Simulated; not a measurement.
**1T-PdTe2 monolayer in a perpendicular field**

Aim: how the 1T-PdTe2 monolayer screens a field along its normal, and what the field does to its bands. A positive field points along +c.

Method: plane-wave DFT, PBE-D3(BJ), built-in PAW (set soft_1); PAW set soft_1.

### Step 1. Starting point

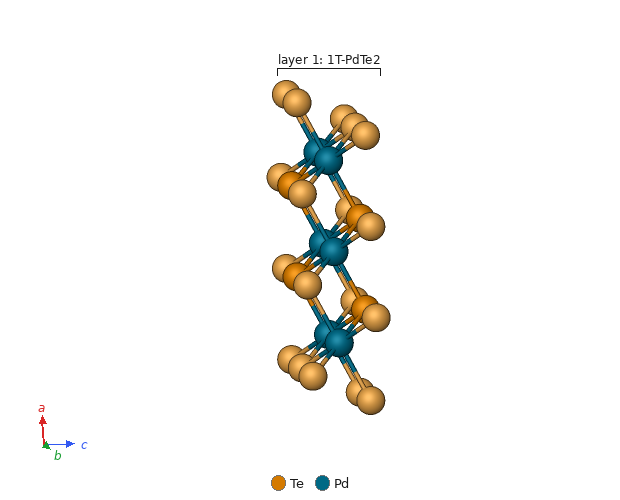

The starting structure, seen from the side, with the c axis across the page (tellurium orange, palladium blue). 2×1×1 cells are drawn. Some periodic images of atoms are drawn too.

The cell holds 3 atoms: 2 Te and 1 Pd. Its edges and angles: a = 4.030 Å, b = 4.030 Å, c = 36.041 Å, α = 90.0°, β = 90.0°, γ = 120.0°. Vacuum lies along c.

### Step 2. Relaxing the slab

The starting cell is a guess, so the in-plane lattice and the atoms are relaxed first, with the slab cut off from its images along the normal.

The input, input.yaml:

```yaml
crystal:
  lattice:
    - [4.03, 0.0, 0.0]
    - [-2.015, 3.4900823773, 0.0]
    - [0.0, 0.0, 36.0409979678]
  atoms:
    - { symbol: Te, position: [0.6666666667, 0.3333333333, 0.4647485071] }
    - { symbol: Pd, position: [0.0, 0.0, 0.5] }
    - { symbol: Te, position: [0.3333333333, 0.6666666667, 0.5352514929] }
  periodic: [true, true, false]
kpoints:
  mp_grid: { grid: [12, 12, 1] }
hamiltonian:
  xc: pbe
  dispersion: d3bj
  pseudopotentials: { kind: paw, paw: { folder: soft_1 } }
scf:
  occupations: { method: fermi_dirac, width: 0.05 }
  convergence: { dr2_threshold: 1.0e-09 }
relax:
  f_tol: 0.004
  max_steps: 90
  cell: {}
output:
  write_potential: true
  write_density: true
  volumetric_format: npy
```

Launch:

```
dft run input.yaml --threads 2 --pin off --max-ram 3072MiB --backend cpu --events-out ev --progress --plain --runs-dir out
```

Numbers of over 12 decimals in the logs are rounded to 6 here.

The log of the run:

```text
Warning: relax.cell: scf.convergence.dr2_threshold = 1e-9 eV is looser than the 1.90746711664e-10 eV advised for a relaxation that steers and ends on the stress (1e-10 eV for each atom of the cell: 3, times the square of relax.cell.stress_2d_tol = 0.05 N/m over 12.5 Å (the atoms' height at the walk's start and 5 Å past either face), 3.987e-2 GPa, over a crystal's default 0.05). What an SCF threshold leaves in a stress goes as its square root, and in the free energy as the threshold itself, and one threshold admits the most on a small cell: [figures from the program's tests cut] Set scf.convergence.dr2_threshold to 1.90746711664e-10 eV or tighter. [rest of the remark cut]
Engine: dft, aarch64-unknown-linux-gnu
Pseudopotentials: kind: paw
Pseudopotential: Te, paw, valence charge 16, recommended cutoff 420 eV (normal), soft_1/Te.paw
Pseudopotential: Pd, paw, valence charge 18, recommended cutoff 420 eV (normal), soft_1/Pd.paw
Functional definition: PBE
  parameter kappa = 0.804
  parameter beta = 0.066725
  exchange = pbe_x(kappa = kappa, mu = beta*pi^2/3)
  correlation = pbe_c(beta = beta)
Crystal: 3 atoms, lattice volume = 506.918 Å³
Basis set: ecut = 420 eV, 9961 PW (Γ), exchange–correlation on 54×54×486 points (8 copies of the dense FFT grid, shifted against one another)
Bands: 30, of which v1, the nominal top of the filled ones, is band 25 counted from 1 (24 counted from 0)
Symmetry: 12 space group operations
Space group: P-3m1 (ITA 164), of the structure as read, at distance tolerance 8.0e-5 Å
k-points: 19 of 144
Non-local potential: Te, projectors of the file, l = 0: 2, l = 1: 2, l = 2: 2, l = 3: 1
Non-local potential: Pd, projectors of the file, l = 0: 2, l = 1: 2, l = 2: 2, l = 3: 1
PAW form: soft (Blöchl's): semilocal exchange-correlation on the pseudo side does not see the compensation charge
PAW one-centre angular grid: Te, 590 points (default); XC on 64 Gauss nodes
PAW one-centre angular grid: Pd, 590 points (default); XC on 64 Gauss nodes
Initial density: superposition of atomic densities (neutral atoms: chi_scale 0, normalization atom)
Initial wavefunctions: pseudopotential atomic-orbital guess
Functional: x = pbe(κ = 0.804, μ = 0.219515), c = pbe(β = 0.066725)
SCF iter   1: F=—  HF=-20937.884675 eV  |F-HF|=—  |Δ(HF+E_count)|=         —  Δρ=5.58e-2  dr2=2.38e1  ethr=3.10e-3  ⟨swp⟩=18.2  Hψ=4529  notcnv=0
preconditioner: auto → Resta (q_TF=auto, 1.855 Å⁻¹)  ε∞=2.0  [insulator: Δε(μ)=1.214 eV  Ē_g=7.899 eV  σ=0.050 eV  W_gap=1.00  n_scr=50 (ndim 8)  ℏωp=7.7 eV  f_vac=0.810  D(μ)=0.00/eV (n_scr^D=0)  ε∞_Penn≈2.0  vacuum switching on, ρ_ref=4.5e-3 e/Å³]
SCF iter   2: F=—  HF=-20940.593165 eV  |F-HF|=—  |Δ(HF+E_count)|=    2.71e0  Δρ=5.98e-2  dr2=2.69e1  ethr=3.10e-3  ⟨swp⟩=8.2  Hψ=2153  notcnv=0  defer=3
preconditioner: auto → LDOS  [metal: Δε(μ)=0.181 eV  Ē_g=10.147 eV  σ=0.050 eV  W_gap=0.49  n_scr=50 (ndim 8)  ℏωp=7.7 eV  f_vac=0.813  D(μ)=1.34/eV (n_scr^D=6)  β→1.0]
SCF iter   3: F=—  HF=-20934.820549 eV  |F-HF|=—  |Δ(HF+E_count)|=    5.77e0  Δρ=1.15e-2  dr2=1.24e0  ethr=3.10e-3  ⟨swp⟩=5.6  Hψ=1771  notcnv=0
SCF iter   4: F=—  HF=-20934.626947 eV  |F-HF|=—  |Δ(HF+E_count)|=   1.94e-1  Δρ=2.97e-3  dr2=5.58e-2  ethr=2.47e-3  ⟨swp⟩=3.6  Hψ=1189  notcnv=0
SCF iter   5: F=—  HF=-20934.616411 eV  |F-HF|=—  |Δ(HF+E_count)|=   1.05e-2  Δρ=4.86e-4  dr2=2.28e-3  ethr=1.12e-4  ⟨swp⟩=3.2  Hψ=1259  notcnv=0  defer=1
SCF iter   6: F=—  HF=-20934.616014 eV  |F-HF|=—  |Δ(HF+E_count)|=   3.98e-4  Δρ=3.43e-4  dr2=8.36e-4  ethr=4.56e-6  ⟨swp⟩=3.7  Hψ=1353  notcnv=0  defer=1
SCF iter   7: F=—  HF=-20934.615882 eV  |F-HF|=—  |Δ(HF+E_count)|=   1.31e-4  Δρ=1.27e-4  dr2=1.30e-4  ethr=1.67e-6  ⟨swp⟩=2.4  Hψ=750  notcnv=0  defer=1
SCF iter   8: F=—  HF=-20934.615871 eV  |F-HF|=—  |Δ(HF+E_count)|=   1.10e-5  Δρ=4.29e-5  dr2=1.62e-5  ethr=2.61e-7  ⟨swp⟩=3.5  Hψ=1147  notcnv=0  defer=1
SCF iter   9: F=—  HF=-20934.615865 eV  |F-HF|=—  |Δ(HF+E_count)|=   6.54e-6  Δρ=2.24e-5  dr2=3.83e-6  ethr=3.25e-8  ⟨swp⟩=2.2  Hψ=816  notcnv=0  defer=1
SCF iter  10: F=—  HF=-20934.615983 eV  |F-HF|=—  |Δ(HF+E_count)|=   1.19e-4  Δρ=3.83e-6  dr2=1.04e-7  ethr=7.66e-9  ⟨swp⟩=2.3  Hψ=792  notcnv=0  defer=1
SCF iter  11: F=—  HF=-20934.615983 eV  |F-HF|=—  |Δ(HF+E_count)|=   1.85e-8  Δρ=9.13e-7  dr2=4.19e-9  ethr=2.07e-10  ⟨swp⟩=3.7  Hψ=1241  notcnv=0  defer=1
SCF iter  12: F=-20934.615983 eV  HF=-20934.615983 eV  |F-HF|=8.73e-11  |Δ(HF+E_count)|=  1.96e-10  Δρ=1.93e-7  dr2=1.44e-10  ethr=2.00e-12  ⟨swp⟩=13.2  Hψ=4614  notcnv=0
SCF 1 converged in 12 iterations: F = -20934.615983 eV  dr2 = 1.44e-10
  greatest PAW one-centre occupation: 0.999 electrons in one spin orbital (limit 2), on the Pd atom at site 1 (counted from 0), in its partial waves of l = 0
relax step   1: F+E_penalty+E_count = -20934.61598341 eV  Δ(F+E_penalty+E_count) = +0.000e0 eV  max|allowed force component| = 9.407e-1 eV/Å  Δτ_max = 0.0000 Å  P = +1.466 N/m  Ω = 506.918 Å³  fix = [c, alpha, beta]  reactions: c +0.000 N/m  (12 SCF iters, accepted)
Crystal: 3 atoms, lattice volume = 506.180 Å³
Basis set: ecut = 420 eV, 9925 PW (Γ), exchange–correlation on 54×54×486 points (8 copies of the dense FFT grid, shifted against one another)
Initial density: handed on by an earlier stage of this run
Initial wavefunctions: those handed on with the density
iter 1 solved again at ethr=5.73e-5 eV; its pass at ethr=3.10e-3 eV (dr2=2.86e-2 eV) is discarded
SCF iter   1: F=—  HF=-20934.638505 eV  |F-HF|=—  |Δ(HF+E_count)|=         —  Δρ=3.41e-3  dr2=3.08e-2  ethr=5.73e-5  ⟨swp⟩=3.6  Hψ=4357  notcnv=0
preconditioner: auto → LDOS  [metal: Δε(μ)=0.103 eV  Ē_g=7.881 eV  σ=0.050 eV  W_gap=0.43  n_scr=50 (ndim 8)  ℏωp=7.7 eV  f_vac=0.801  D(μ)=0.65/eV (n_scr^D=4)  β→1.0]
SCF iter   2: F=—  HF=-20934.642963 eV  |F-HF|=—  |Δ(HF+E_count)|=   4.46e-3  Δρ=1.33e-3  dr2=2.67e-2  ethr=5.73e-5  ⟨swp⟩=4.1  Hψ=1357  notcnv=0  defer=1
SCF iter   3: F=—  HF=-20934.638966 eV  |F-HF|=—  |Δ(HF+E_count)|=   4.00e-3  Δρ=8.87e-4  dr2=1.06e-2  ethr=5.35e-5  ⟨swp⟩=4.1  Hψ=1335  notcnv=0
SCF iter   4: F=—  HF=-20934.637665 eV  |F-HF|=—  |Δ(HF+E_count)|=   1.30e-3  Δρ=2.89e-4  dr2=1.47e-3  ethr=2.12e-5  ⟨swp⟩=2.2  Hψ=728  notcnv=0  defer=1
SCF iter   5: F=—  HF=-20934.637490 eV  |F-HF|=—  |Δ(HF+E_count)|=   1.75e-4  Δρ=5.37e-5  dr2=1.68e-5  ethr=2.94e-6  ⟨swp⟩=3.2  Hψ=1062  notcnv=0  defer=1
SCF iter   6: F=—  HF=-20934.637496 eV  |F-HF|=—  |Δ(HF+E_count)|=   5.40e-6  Δρ=1.42e-5  dr2=6.25e-7  ethr=3.36e-8  ⟨swp⟩=4.1  Hψ=1351  notcnv=0  defer=1
[...]
preconditioner: auto → LDOS  [insulator: Δε(μ)=0.223 eV  Ē_g=8.083 eV  σ=0.050 eV  W_gap=0.77  n_scr=50 (ndim 8)  ℏωp=7.8 eV  f_vac=0.806  D(μ)=0.27/eV (n_scr^D=2)  ε∞_Penn≈1.9  β→1.0]
SCF iter   2: F=—  HF=-20934.733372 eV  |F-HF|=—  |Δ(HF+E_count)|=   1.47e-2  Δρ=3.50e-3  dr2=1.11e-1  ethr=2.86e-5  ⟨swp⟩=3.5  Hψ=1427  notcnv=0  recentre
SCF iter   3: F=—  HF=-20934.717307 eV  |F-HF|=—  |Δ(HF+E_count)|=   1.61e-2  Δρ=8.05e-4  dr2=3.63e-3  ethr=2.86e-5  ⟨swp⟩=3.3  Hψ=1506  notcnv=0  defer=1
SCF iter   4: F=—  HF=-20934.716981 eV  |F-HF|=—  |Δ(HF+E_count)|=   3.26e-4  Δρ=1.12e-4  dr2=5.65e-5  ethr=7.27e-6  ⟨swp⟩=2.5  Hψ=831  notcnv=0  defer=1
SCF iter   5: F=—  HF=-20934.716954 eV  |F-HF|=—  |Δ(HF+E_count)|=   2.73e-5  Δρ=3.08e-5  dr2=5.66e-6  ethr=1.13e-7  ⟨swp⟩=4.9  Hψ=1565  notcnv=0  defer=1
SCF iter   6: F=—  HF=-20934.716952 eV  |F-HF|=—  |Δ(HF+E_count)|=   2.13e-6  Δρ=1.10e-5  dr2=6.07e-7  ethr=1.13e-8  ⟨swp⟩=3.3  Hψ=1072  notcnv=0  defer=1
SCF iter   7: F=—  HF=-20934.717067 eV  |F-HF|=—  |Δ(HF+E_count)|=   1.16e-4  Δρ=1.40e-6  dr2=5.16e-9  ethr=1.21e-9  ⟨swp⟩=2.5  Hψ=1139  notcnv=0  defer=1
SCF iter   8: F=-20934.717067 eV  HF=-20934.717067 eV  |F-HF|=2.11e-9  |Δ(HF+E_count)|=   3.47e-8  Δρ=3.46e-7  dr2=4.42e-10  ethr=2.00e-12  ⟨swp⟩=13.4  Hψ=4663  notcnv=0
SCF 3 converged in 8 iterations: F = -20934.717067 eV  dr2 = 4.42e-10
relax step   3: F+E_penalty+E_count = -20934.71706716 eV  Δ(F+E_penalty+E_count) = -7.945e-2 eV  max|allowed force component| = 9.468e-2 eV/Å  Δτ_max = 0.0648 Å  P = -0.738 N/m  Ω = 498.153 Å³  energy of the carried Pulay correction = +3.220e-4 eV  fix = [c, alpha, beta]  reactions: c -0.000 N/m  (8 SCF iters, accepted)
[...]
relax step   4: F+E_penalty+E_count = -20934.72111963 eV  Δ(F+E_penalty+E_count) = -4.052e-3 eV  max|allowed force component| = 3.488e-2 eV/Å  Δτ_max = 0.0032 Å  P = -0.088 N/m  Ω = 493.071 Å³  energy of the carried Pulay correction = +5.113e-4 eV  fix = [c, alpha, beta]  reactions: c -0.000 N/m  (7 SCF iters, accepted)
[...]
relax step   5: F+E_penalty+E_count = -20934.72177981 eV  Δ(F+E_penalty+E_count) = -6.602e-4 eV  max|allowed force component| = 1.700e-2 eV/Å  Δτ_max = 0.0075 Å  P = -0.013 N/m  Ω = 490.876 Å³  energy of the carried Pulay correction = +5.936e-4 eV  fix = [c, alpha, beta]  reactions: c -0.000 N/m  (7 SCF iters, accepted)
[...]
relax step   6: F+E_penalty+E_count = -20934.72190842 eV  Δ(F+E_penalty+E_count) = -1.286e-4 eV  max|allowed force component| = 6.681e-4 eV/Å  Δτ_max = 0.0043 Å  P = -0.008 N/m  Ω = 489.934 Å³  energy of the carried Pulay correction = +6.291e-4 eV  fix = [c, alpha, beta]  reactions: c -0.000 N/m  (6 SCF iters, accepted)
Initial wavefunctions: pseudopotential atomic-orbital guess (no wavefunctions were taken with the density)
iter 1 solved again at ethr=4.58e-7 eV; its pass at ethr=3.10e-3 eV (dr2=2.29e-4 eV) is discarded
SCF iter   1: F=—  HF=-20934.721155 eV  |F-HF|=—  |Δ(HF+E_count)|=         —  Δρ=2.34e-5  dr2=6.80e-7  ethr=4.58e-7  ⟨swp⟩=6.2  Hψ=6862  notcnv=0
preconditioner: auto → LDOS  [insulator: Δε(μ)=0.128 eV  Ē_g=8.165 eV  σ=0.050 eV  W_gap=0.53  n_scr=50 (ndim 8)  ℏωp=7.9 eV  f_vac=0.805  D(μ)=0.51/eV (n_scr^D=4)  ε∞_Penn≈1.9  β→1.0]
SCF iter   2: F=—  HF=-20934.721269 eV  |F-HF|=—  |Δ(HF+E_count)|=   1.14e-4  Δρ=1.09e-5  dr2=6.88e-7  ethr=1.36e-9  ⟨swp⟩=4.4  Hψ=1697  notcnv=0
SCF iter   3: F=—  HF=-20934.721269 eV  |F-HF|=—  |Δ(HF+E_count)|=   2.18e-7  Δρ=3.66e-6  dr2=9.37e-8  ethr=1.36e-9  ⟨swp⟩=2.5  Hψ=1070  notcnv=0
SCF iter   4: F=—  HF=-20934.721269 eV  |F-HF|=—  |Δ(HF+E_count)|=   1.32e-8  Δρ=8.50e-7  dr2=3.47e-9  ethr=1.87e-10  ⟨swp⟩=3.7  Hψ=1336  notcnv=0
SCF iter   5: F=—  HF=-20934.721269 eV  |F-HF|=—  |Δ(HF+E_count)|=  1.16e-10  Δρ=5.13e-7  dr2=1.93e-9  ethr=2.00e-12  ⟨swp⟩=20.5  Hψ=5299  notcnv=0
iter 6 met the thresholds in force, and the SCF goes on: an eigenvalue changes by 1.51 meV, over its tolerance of 1.10 meV (output.eigenvalues, Limitations)
SCF iter   6: F=-20934.721269 eV  HF=-20934.721269 eV  |F-HF|=6.44e-10  |Δ(HF+E_count)|=   1.73e-9  Δρ=1.94e-7  dr2=2.17e-10  ethr=2.00e-12  ⟨swp⟩=9.4  Hψ=3785  notcnv=0
SCF iter   7: F=-20934.721269 eV  HF=-20934.721269 eV  |F-HF|=7.28e-12  |Δ(HF+E_count)|=  6.69e-10  Δρ=4.68e-8  dr2=1.14e-11  ethr=1.00e-12  ⟨swp⟩=8.8  Hψ=3509  notcnv=0
SCF 7 converged in 7 iterations: F = -20934.721269 eV  dr2 = 1.14e-11
relax step   7: F+E_penalty+E_count = -20934.72126911 eV  Δ(F+E_penalty+E_count) = +6.393e-4 eV  max|allowed force component| = 8.010e-4 eV/Å  Δτ_max = 0.0000 Å  P = -0.007 N/m  Ω = 489.934 Å³  fix = [c, alpha, beta]  reactions: c -0.000 N/m  stress off target by 6.80e-3 N/m on what of the cell is left free  SCF on the basis re-selected at this cell (its energy is not comparable with the rows above)  (7 SCF iters)
basis re-selected at this cell: Δ(F+E_penalty+E_count) = +6.393e-4 eV, ΔP = +0.002 N/m vs the last step (what re-selecting the basis moved, of the pressure what is left beyond the Pulay correction that the steps carried, after the strain that the cell walked since its last selection, with what the two solves' SCF thresholds leave and, on support functions, any second-order correction that the steps lacked; it is no m [...]
SCF converged after 7 iterations
an eigenvalue changed by more than its tolerance at an iteration that met the thresholds in force, so the SCF went on 1 time: the last check found none over its tolerance
Free energy (F): -20934.721269 eV
Harris-Foulkes:  -20934.721269 eV  (|F-HF|=7.28e-12)
Internal energy: -20934.716437 eV  (E = F + TS)
E sigma→0 (E₀):  -20934.718853 eV
Entropy (-TS):   -0.004832 eV (-1.611 meV/atom)
Fermi energy:    -4.451775 eV
--- Per-component energies (eV) ---
  E_band       = -1550.971804
  E_kinetic    = 791.663336
  E_local      = -131986.131970  (includes V_loc(G=0)·N_el)
  E_nonlocal   = 500.426872
  E_hartree    = 65368.840575
  E_xc         = -383.251122
  E_vxc        = -378.719580  (∫ρ·V_xc dr)
  E_paw        = -13151.791981  (= ΣΔE_a)
  E_vpaw       = -1215.891628  (= ΣTr[D̂ρ^β])
  E_aug_tail   = 0.000401  (compensation charges beyond the density's cutoff)
  E_ewald      = 57926.521806
  E_disp       = -0.994354  (pairwise vdW)
  E_smearing   = -0.004832  (= −TS)
  E_closure    = 0.000000  (closes the sum)
  Σ components = -20934.721269   (vs F -20934.721269, Δ=0.00e0)
--- Forces (eV/Å), atoms counted from 1 ---
  atom   1  Te     0.00000000     0.00000000    -0.00080098
  atom   2  Pd     0.00000000     0.00000000     0.00000000
  atom   3  Te    -0.00000000    -0.00000000     0.00080098
  max |Σ_I F_I| component: 2.17e-19 eV/Å
--- 2D stress c σ (N/m, compression-positive) ---
       -0.006798      -0.000000      -0.000000
       -0.000000      -0.006798      -0.000000
       -0.000000      -0.000000      -0.000000
  P = ½ c Tr σ = -0.0068 N/m
--- Band table (eV; the first three rows and the last of 19) ---
  k-point 0: bands = [... 21 lower, -6.6749, -5.3866, -4.4835, -4.4835, -2.8068, -2.8068, -0.7429, -0.5175, ... 1 higher]
  k-point 1: bands = [... 21 lower, -6.7396, -5.2817, -4.8339, -4.5836, -3.2661, -2.8826, -0.5985, -0.3777, ... 1 higher]
  k-point 2: bands = [... 21 lower, -6.9542, -5.5627, -5.0043, -4.8918, -4.0827, -3.0080, -0.2929, -0.1332, ... 1 higher]
  k-point 18: bands = [... 21 lower, -7.8793, -7.1553, -6.6098, -6.6098, -4.0419, -4.0419, 0.3375, 1.8197, ... 1 higher]
  the weakly bound empty levels are not read free of the cell's end (no_gap_told)
--- Relaxed structure (6 steps of the walk, 6 accepted, 1 SCFs on fresh bases) ---
  F+E_penalty+E_count = -20934.72126911 eV   max|allowed force component| = 8.010e-4 eV/Å   (the final SCF, on the basis selected at the relaxed cell)
  cell:  # Å, volume = 489.9341 Å³
    - [3.961915, 0.0, 0]
    - [-1.980957, 3.431119, 0]
    - [0, 0, 36.0409979678]
  atoms:
    - { symbol: Te, position: [0.666667, 0.333333, 0.460901] }
    - { symbol: Pd, position: [0, 0, 0.5] }
    - { symbol: Te, position: [0.333333, 0.666667, 0.539099] }
```

Run time: 65 s. Hardware: 2 threads of Arm Neoverse V1, shared host; peak memory 0.77 GiB; 2.1 min of CPU time.

Relaxation path:

| step | energy less that of the first step (eV) | largest force component (eV/Å) | volume (Å³) |
| --- | --- | --- | --- |
| 1 | 0.0000 | 0.9407 | 506.92 |
| 2 | -0.0216 | 0.7120 | 506.18 |
| 3 | -0.1011 | 0.0947 | 498.15 |
| 4 | -0.1051 | 0.0349 | 493.07 |
| 5 | -0.1058 | 0.0170 | 490.88 |
| 6 | -0.1059 | 0.0007 | 489.93 |
| 7* | -0.1053 | 0.0008 | 489.93 |

Relaxation steps marked * repeat the geometry before them on a plane-wave basis chosen anew for their cell, so energy and pressure can jump there.

The run keeps the 12 symmetry operations that it works with, so distortions that break them were not tested.

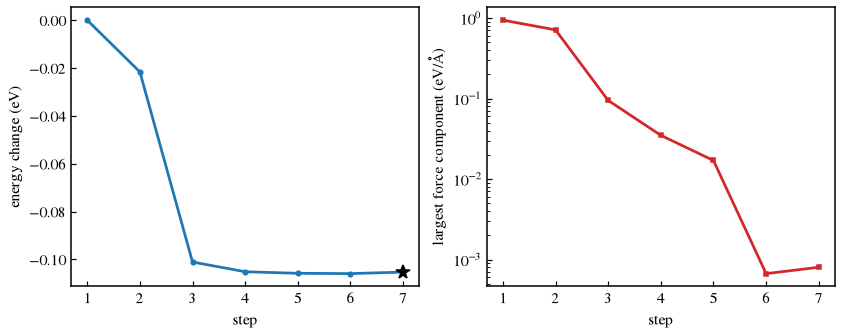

Energy and largest force along the relaxation. Stars mark steps on a basis chosen anew.

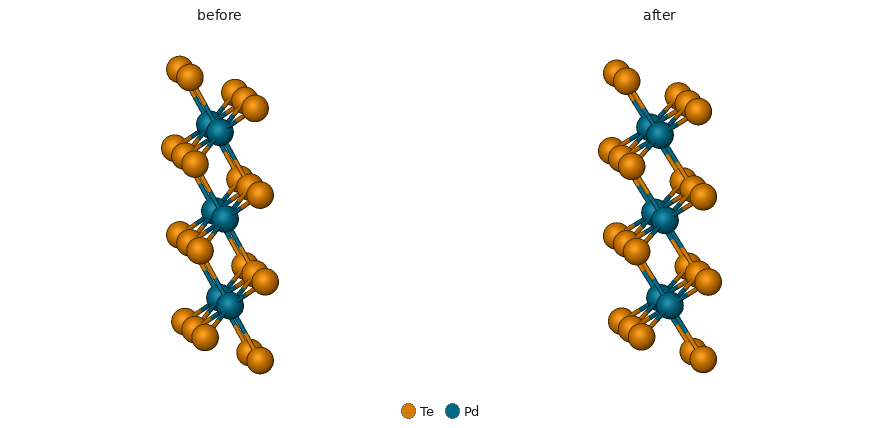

Before and after, at one scale.

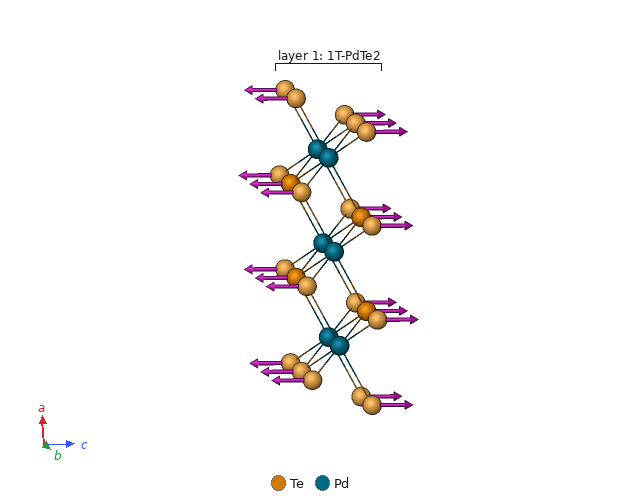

Displacements in the relaxation, exaggerated, measured against the changing cell; the longest in the cell stands for 0.14 Å. 2×1×1 cells are drawn. Some periodic images of atoms are drawn too.

| cell as run | before | after | change |
| --- | --- | --- | --- |
| a (Å) | 4.030 | 3.962 | -1.7 % |
| b (Å) | 4.030 | 3.962 | -1.7 % |

The atoms that moved most (Å, along periodic axes as changes of fractional coordinates times the final cell, across vacuum about the mean position):

| atom | dx | dy | dz | length |
| --- | --- | --- | --- | --- |
| Te1 | 0.000 | 0.000 | -0.139 | 0.139 |
| Te3 | 0.000 | 0.000 | 0.139 | 0.139 |

Final coordinates:

```xyz
3
Lattice="3.9619 0.0000 0.0000 -1.9810 3.4311 0.0000 0.0000 0.0000 36.0410" Properties=species:S:1:pos:R:3
Te    1.9810    1.1437   16.6113
Pd    0.0000    0.0000   18.0205
Te    0.0000    2.2874   19.4297
```

Numbers from this step:

- energy at zero smearing: -20934.7189 eV

The lattice constant a goes from 4.030 to 3.962 Å.

(Part 1 of 2 ends here.)

[Logs are printed without paths, hosts, clocks, repeated set-up lines and the standing remarks that a program may print on its own settings, such as how far it seeks lower states.]

[Hosts, paths, dates, database ids (printed as entryN), source tags and the programs' standing remarks are cut or masked in the printed files.]

[Maps of the electrostatic potential energy from the program leave out the sawtooth potential of an applied field or a dipole correction, so their vacuum need not be flat; planar profiles and work functions include it.]
